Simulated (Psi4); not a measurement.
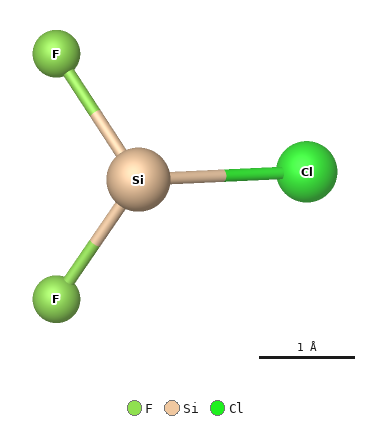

The structure (ball-and-stick view, seen at a tilt).

# Run report: SiClF₂, frequency calculation

- system: SiClF₂, multiplicity 2, SMILES F[Si](F)Cl
- method: B3LYP/6-31+G*, UKS, dispersion D3(BJ) (Psi4 1.11)

The geometry was optimised with B3LYP/6-31+G* (4 decimals).

**Input (clf2si_ase.py)**
```python
import numpy as np
from ase.calculators.psi4 import Psi4
from ase.io import read
from ase.vibrations import Vibrations

mol = read('clf2si.sdf')
calc = Psi4(atoms=mol, method='b3lyp-d3bj2b', basis='6-31+G*', memory='1600MB', num_threads=1, charge=0, multiplicity=2, label='psi4-calc', reference='uks')
mol.calc = calc

vib = Vibrations(mol, delta=0.01)
vib.run()
vib.summary()
```

**File clf2si.sdf**
```

     RDKit          3D

  4  3  0  0  0  0  0  0  0  0999 V2000
    1.2919    0.0506    0.8396 F   0  0  0  0  0  0  0  0  0  0  0  0
    0.1992   -0.4124   -0.2563 Si  0  0  0  0  0  3  0  0  0  0  0  0
   -0.9263   -1.2562    0.5372 F   0  0  0  0  0  0  0  0  0  0  0  0
   -0.6794    1.2675   -1.0707 Cl  0  0  0  0  0  0  0  0  0  0  0  0
  2  1  1  0
  3  2  1  0
  4  2  1  0
M  RAD  1   2   2
M  END
$$$$
```

Run on 1 thread of Intel Xeon (Granite Rapids), 16 GiB of memory available, shared host.

Command:
```bash
python clf2si_ase.py
```

**Output**
```
gradient() will perform analytic gradient computation.

   => Loading Basis Set <=

    Name: 6-31+G*
    Role: ORBITAL
    Keyword: BASIS

   => B3LYP-D3(BJ): Empirical Dispersion <=

        s6 =       1.000000
        s8 =       1.988900
        a1 =       0.398100
        a2 =       4.421100

         ---------------------------------------------------------
                                   SCF
                              UKS Reference
                        1 Threads,   1525 MiB Core
         ---------------------------------------------------------

  ==> Geometry <==

    Molecular point group: c1
    Full point group: C1

    Geometry (in Angstrom), charge = 0, multiplicity = 2:

       Center              X                  Y                   Z               Mass
    ------------   -----------------  -----------------  -----------------  -----------------
         F            1.403240704122    -0.047285955323     1.018958857701    18.998403162730
         SI           0.310540704122    -0.510285955323    -0.076941142299    27.976926534650
         F           -0.814959295878    -1.354085955323     0.716558857701    18.998403162730
         CL          -0.568059295878     1.169614044677    -0.881341142299    34.968852682000

  Running in c1 symmetry.

  Rotational constants: A =      0.23666  B =      0.11469  C =      0.08287 [cm^-1]
  Rotational constants: A =   7094.98233  B =   3438.26433  C =   2484.44210 [MHz]
  Nuclear repulsion =  214.286846838697130

  Charge       = 0
  Multiplicity = 2
  Electrons    = 49
  Nalpha       = 25
  Nbeta        = 24

  ==> Algorithm <==

  SCF Algorithm Type is DF.
  DIIS enabled.
  MOM disabled.
  Fractional occupation disabled.
  Guess Type is SAD.
  Energy threshold   = 1.00e-08
  Density threshold  = 1.00e-08
  Integral threshold = 1.00e-12

  ==> Primary Basis <==

  Basis Set: 6-31+G*
    Blend: 6-31+G*
    Number of shells: 36
    Number of basis functions: 84
    Number of Cartesian functions: 84
    Spherical Harmonics?: false
    Max angular momentum: 2

  ==> DFT Potential <==

   => LibXC <=

    Version 7.1.2

   => Composite Functional: B3LYP-D3BJ2B <=

    B3LYP-d3bj2b Hyb-GGA Exchange-Correlation Functional

    Deriv               =              1
    GGA                 =           TRUE
    Meta                =          FALSE

    Exchange Hybrid     =           TRUE
    MP2 Hybrid          =          FALSE

   => Exchange Functionals <=

    0.0800   Slater exchange
    0.7200         Becke 88

   => Exact (HF) Exchange <=

    0.2000               HF

   => Correlation Functionals <=

    0.1900   Vosko, Wilk & Nusair (VWN5_RPA)
    0.8100   Lee, Yang & Parr

   => LibXC Density Thresholds  <==

    XC_HYB_GGA_XC_B3LYP:  1.00E-15

   => Molecular Quadrature <=

    Radial Scheme          =       TREUTLER
    Pruning Scheme         =           NONE
    Nuclear Scheme         =       TREUTLER

    Blocking Scheme        =         OCTREE
    BS radius alpha        =              1
    Pruning alpha          =              1
    Radial Points          =             75
    Spherical Points       =            302
    Total Points           =          88065
    Total Blocks           =            724
    Max Points             =            255
    Max Functions          =             82
    Weights Tolerance      =       1.00E-15

   => Loading Basis Set <=

    Name: (6-31+G* AUX)
    Role: JKFIT
    Keyword: DF_BASIS_SCF

  ==> Integral Setup <==

  DFHelper Memory: AOs need 0.030 GiB; user supplied 0.940 GiB.
  SCF_SUBTYPE=INCORE selected. In-core MEM_DF algorithm will be used.
  Using in-core AOs.

  ==> MemDFJK: Density-Fitted J/K Matrices <==

    J tasked:                   Yes
    K tasked:                   Yes
    wK tasked:                   No
    Memory [MiB]:               962
    Algorithm:                 Core
    Schwarz Cutoff:           1E-12
    Mask sparsity (%):       0.7653
    Fitting Condition:        1E-10

   => Auxiliary Basis Set <=

  Basis Set: (6-31+G* AUX)
    Blend: HEAVY-AUG-CC-PVDZ-JKFIT
    Number of shells: 136
    Number of basis functions: 502
    Number of Cartesian functions: 502
    Spherical Harmonics?: false
    Max angular momentum: 3

  Cached 100.0% of DFT collocation blocks in 0.178 [GiB].

  Minimum eigenvalue in the overlap matrix is 1.0219785327E-03.
  Reciprocal condition number of the overlap matrix is 1.2989647173E-04.
    Using symmetric orthogonalization.

  ==> Pre-Iterations <==

  SCF Guess: Superposition of Atomic Densities via on-the-fly atomic UHF (no occupation information).

   -------------------------
    Irrep   Nso     Nmo
   -------------------------
     A         84      84
   -------------------------
    Total      84      84
   -------------------------

  ==> Iterations <==

                           Total Energy        Delta E     RMS |[F,P]|

   @DF-UKS iter SAD:  -949.11871225440746   -9.49119e+02   0.00000e+00
   @DF-UKS iter   1:  -949.39455699969335   -2.75845e-01   6.97287e-03 ADIIS/DIIS
   @DF-UKS iter   2:  -949.17929560091284    2.15261e-01   1.21189e-02 ADIIS/DIIS
   @DF-UKS iter   3:  -949.50990607244364   -3.30610e-01   8.03533e-04 ADIIS/DIIS
   @DF-UKS iter   4:  -949.51217327599647   -2.26720e-03   2.41914e-04 ADIIS/DIIS
   @DF-UKS iter   5:  -949.51237788446804   -2.04608e-04   8.48458e-05 DIIS
   @DF-UKS iter   6:  -949.51241052992464   -3.26455e-05   1.77866e-05 DIIS
   @DF-UKS iter   7:  -949.51241209662771   -1.56670e-06   3.29551e-06 DIIS
   @DF-UKS iter   8:  -949.51241216625499   -6.96273e-08   9.68789e-07 DIIS
   @DF-UKS iter   9:  -949.51241216972358   -3.46859e-09   7.62294e-07 DIIS
   @DF-UKS iter  10:  -949.51241217124027   -1.51670e-09   1.76292e-07 DIIS
   @DF-UKS iter  11:  -949.51241217137647   -1.36197e-10   3.71895e-08 DIIS
   @DF-UKS iter  12:  -949.51241217138147   -5.00222e-12   7.20638e-09 DIIS
  Energy and wave function converged.

  ==> Post-Iterations <==

   Electrons on quadrature grid:
      Nalpha   =   24.9999948765 ; deviation = -5.124e-06
      Nbeta    =   23.9999939338 ; deviation = -6.066e-06
      Ntotal   =   48.9999888102 ; deviation = -1.119e-05

   @Spin Contamination Metric:   1.431737993E-03
   @S^2 Expected:                7.500000000E-01
   @S^2 Observed:                7.514317380E-01
   @S   Expected:                5.000000000E-01
   @S   Observed:                5.000000000E-01

    Orbital Energies [Eh]
    ---------------------

    Alpha Occupied:

       1A   -101.577952     2A    -66.282345     3A    -24.745063
       4A    -24.744956     5A     -9.495875     6A     -7.258491
       7A     -7.251093     8A     -7.250570     9A     -5.416903
      10A     -3.776838    11A     -3.775835    12A     -3.775422
      13A     -1.238605    14A     -1.221501    15A     -0.867713
      16A     -0.599386    17A     -0.532358    18A     -0.502918
      19A     -0.496726    20A     -0.467923    21A     -0.454067
      22A     -0.449344    23A     -0.372234    24A     -0.365054
      25A     -0.280237

    Alpha Virtual:

      26A     -0.009266    27A     -0.005043    28A      0.001864
      29A      0.017957    30A      0.056187    31A      0.057223
      32A      0.066362    33A      0.081346    34A      0.100615
      35A      0.101911    36A      0.134740    37A      0.208193
      38A      0.211233    39A      0.251605    40A      0.259390
      41A      0.281725    42A      0.307670    43A      0.310354
      44A      0.326562    45A      0.336811    46A      0.366215
      47A      0.400609    48A      0.411600    49A      0.520873
      50A      0.522846    51A      0.560690    52A      0.622815
      53A      0.629735    54A      0.656661    55A      0.698112
      56A      0.800847    57A      0.842135    58A      0.845963
      59A      0.890317    60A      0.910086    61A      0.930544
      62A      1.248033    63A      1.491590    64A      1.498923
      65A      1.512235    66A      1.548320    67A      1.560721
      68A      1.595968    69A      1.790876    70A      1.792308
      71A      1.798438    72A      1.803743    73A      1.824431
      74A      1.956654    75A      1.980341    76A      2.002824
      77A      2.036722    78A      2.162837    79A      2.734374
      80A      2.860516    81A      2.903059    82A      4.275339
      83A      5.300943    84A      5.622981

    Beta Occupied:

       1A   -101.576742     2A    -66.278843     3A    -24.742432
       4A    -24.742326     5A     -9.494708     6A     -7.255391
       7A     -7.249874     8A     -7.249837     9A     -5.412111
      10A     -3.772902    11A     -3.772632    12A     -3.768659
      13A     -1.232517    14A     -1.215346    15A     -0.860254
      16A     -0.587543    17A     -0.523397    18A     -0.498360
      19A     -0.486232    20A     -0.461823    21A     -0.451419
      22A     -0.438088    23A     -0.366086    24A     -0.362637

    Beta Virtual:

      25A     -0.158835    26A      0.005394    27A      0.005461
      28A      0.008856    29A      0.023155    30A      0.058634
      31A      0.064677    32A      0.081645    33A      0.084118
      34A      0.101393    35A      0.103328    36A      0.135387
      37A      0.210206    38A      0.212947    39A      0.252236
      40A      0.264208    41A      0.285647    42A      0.310488
      43A      0.326786    44A      0.335070    45A      0.343882
      46A      0.369043    47A      0.409343    48A      0.415170
      49A      0.530238    50A      0.540608    51A      0.576482
      52A      0.628149    53A      0.634654    54A      0.685244
      55A      0.704654    56A      0.818809    57A      0.846465
      58A      0.849370    59A      0.898401    60A      0.922538
      61A      0.942380    62A      1.256041    63A      1.495466
      64A      1.502188    65A      1.514744    66A      1.550241
      67A      1.563630    68A      1.601059    69A      1.791674
      70A      1.793827    71A      1.800700    72A      1.805227
      73A      1.827354    74A      1.963601    75A      1.984878
      76A      2.004901    77A      2.039169    78A      2.167654
      79A      2.741046    80A      2.867883    81A      2.916400
      82A      4.278392    83A      5.302967    84A      5.625104

    Final Occupation by Irrep:
              A
    DOCC [    24 ]
    SOCC [     1 ]
    NA   [    25 ]
    NB   [    24 ]

  @DF-UKS Final Energy:  -949.51241217138147

   => Energetics <=

    Nuclear Repulsion Energy =            214.2868468386971301
    One-Electron Energy =               -1741.2669397796021258
    Two-Electron Energy =                 634.0236982486741226
    DFT Exchange-Correlation Energy =     -56.5505699923044816
    Empirical Dispersion Energy =          -0.0054474868460172
    VV10 Nonlocal Energy =                  0.0000000000000000
    Total Energy =                       -949.5124121713814702

  UHF NO Occupations:
  HONO-2 :   23  A 1.9999444
  HONO-1 :   24  A 1.9994645
  HONO-0 :   25  A 1.0000000
  LUNO+0 :   26  A 0.0005355
  LUNO+1 :   27  A 0.0000556
  LUNO+2 :   28  A 0.0000372
  LUNO+3 :   29  A 0.0000352

Computation Completed

Properties will be evaluated at   0.000000,   0.000000,   0.000000 [a0]

Properties computed using the SCF density matrix

 Multipole Moments:

 ------------------------------------------------------------------------------------
     Multipole            Electronic (a.u.)      Nuclear  (a.u.)        Total (a.u.)
 ------------------------------------------------------------------------------------

 L = 1.  Multiply by 2.5417464519 to convert [e a0] to [Debye]
 Dipole X            :          0.2094000           -0.0281673            0.1812327
 Dipole Y            :         -0.4432311            0.2401619           -0.2030692
 Dipole Z            :          0.3714941           -0.8320766           -0.4605825
 Magnitude           :                                                    0.5349940

 ------------------------------------------------------------------------------------

	total time  =          3 seconds =       0.05 minutes

         ------------------------------------------------------------
                                   SCF GRAD
         ------------------------------------------------------------

  ==> Geometry <==

    Molecular point group: c1
    Full point group: C1

    Geometry (in Angstrom), charge = 0, multiplicity = 2:

       Center              X                  Y                   Z               Mass
    ------------   -----------------  -----------------  -----------------  -----------------
         F            1.403240704122    -0.047285955323     1.018958857701    18.998403162730
         SI           0.310540704122    -0.510285955323    -0.076941142299    27.976926534650
         F           -0.814959295878    -1.354085955323     0.716558857701    18.998403162730
         CL          -0.568059295878     1.169614044677    -0.881341142299    34.968852682000

  Nuclear repulsion =  214.286846838697130

  ==> Basis Set <==

  Basis Set: 6-31+G*
    Blend: 6-31+G*
    Number of shells: 36
    Number of basis functions: 84
    Number of Cartesian functions: 84
    Spherical Harmonics?: false
    Max angular momentum: 2

  ==> DFJKGrad: Density-Fitted SCF Gradients <==

    Gradient:                    1
    J tasked:                  Yes
    K tasked:                  Yes
    wK tasked:                  No
    Integrals threads:           1
    Memory [MiB]:             1144
    Schwarz Cutoff:          1E-12
    Fitting Condition:       1E-10

   => Auxiliary Basis Set <=

  Basis Set: (6-31+G* AUX)
    Blend: HEAVY-AUG-CC-PVDZ-JKFIT
    Number of shells: 136
    Number of basis functions: 502
    Number of Cartesian functions: 502
    Spherical Harmonics?: false
    Max angular momentum: 3

  ==> DFT Potential <==

   => LibXC <=

    Version 7.1.2

   => Composite Functional: B3LYP-D3BJ2B <=

    B3LYP-d3bj2b Hyb-GGA Exchange-Correlation Functional

    Deriv               =              1
    GGA                 =           TRUE
    Meta                =          FALSE

    Exchange Hybrid     =           TRUE
    MP2 Hybrid          =          FALSE

   => Exchange Functionals <=

    0.0800   Slater exchange
    0.7200         Becke 88

   => Exact (HF) Exchange <=

    0.2000               HF

   => Correlation Functionals <=

    0.1900   Vosko, Wilk & Nusair (VWN5_RPA)
    0.8100   Lee, Yang & Parr

   => LibXC Density Thresholds  <==

    XC_HYB_GGA_XC_B3LYP:  1.00E-15

   => Molecular Quadrature <=

    Radial Scheme          =       TREUTLER
    Pruning Scheme         =           NONE
    Nuclear Scheme         =       TREUTLER

    Blocking Scheme        =         OCTREE
    BS radius alpha        =              1
    Pruning alpha          =              1
    Radial Points          =             75
    Spherical Points       =            302
    Total Points           =          88065
    Total Blocks           =            724
    Max Points             =            255
    Max Functions          =             82
    Weights Tolerance      =       1.00E-15

  -Total Gradient:
     Atom            X                  Y                   Z
    ------   -----------------  -----------------  -----------------
       1       -0.000099084058     0.000172168482    -0.000147184545
       2       -0.000444136693     0.000562937776    -0.000677574030
       3        0.000066928169     0.000238871799    -0.000226457198
       4        0.000516809024    -0.000975815582     0.000668468396

	total time  =          1 seconds =       0.02 minutes
```

**Standard output**
```
---------------------
  #    meV     cm^-1
---------------------
  0    3.0i     24.4i
  1    1.0i      8.2i
  2    0.5i      4.1i
  3    0.3i      2.8i
  4    0.4       3.1
  5    0.5       4.1
  6   25.0     201.4
  7   30.6     247.1
  8   41.0     330.5
  9   66.5     536.3
 10  104.0     838.5
 11  112.5     907.3
---------------------
Zero-point energy: 0.190 eV
```

**Results in brief**

| quantity | value |
| --- | --- |
| outcome | converged |
| total energy | −949.512418 hartree |
| dispersion energy | −0.005443 hartree |
| basis functions | 84 |
| ⟨S²⟩ | 0.751 |
| dipole moment | 1.35 D |
| wall time | 1.7 min |
| peak memory | 0.79 GiB |
